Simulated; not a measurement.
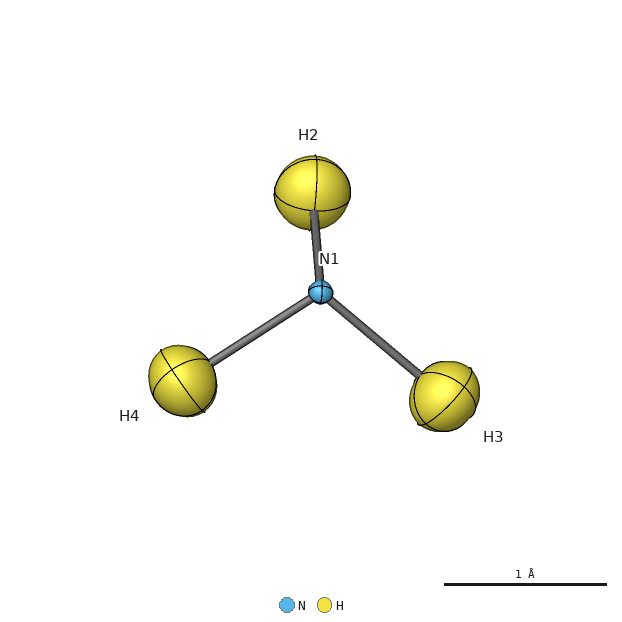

Displacement ellipsoids at the 50 % level, enlarged 2 times, from the internal vibrations of the free molecule (harmonic, no overall translation or rotation; no half-axis is drawn under 0.075 Å). Vibrations computed with RKS PBE0-D4/def2-TZVP. Temperature: 600 K.

Question: Which atom moves most?

Answer: H2, H3, H4, with U_eq = 0.0054 Å².

List U_eq and the three principal root-mean-square amplitudes for each kind of atom.

```json
{"atom": "N1", "U_eq (Å²)": "0.00012", "rms amplitudes (Å)": "0.008, 0.008, 0.015"}
{"atom": "H2, H3, H4", "U_eq (Å²)": "0.0054", "rms amplitudes (Å)": "0.066, 0.076, 0.079"}
```

The PBE0-D4/def2-TZVP vibrational analysis behind this (4 atoms in its input) took 1.5 s (wall time) on 4 threads of AMD EPYC 7R13. The host was shared with other jobs. The program was a development build.
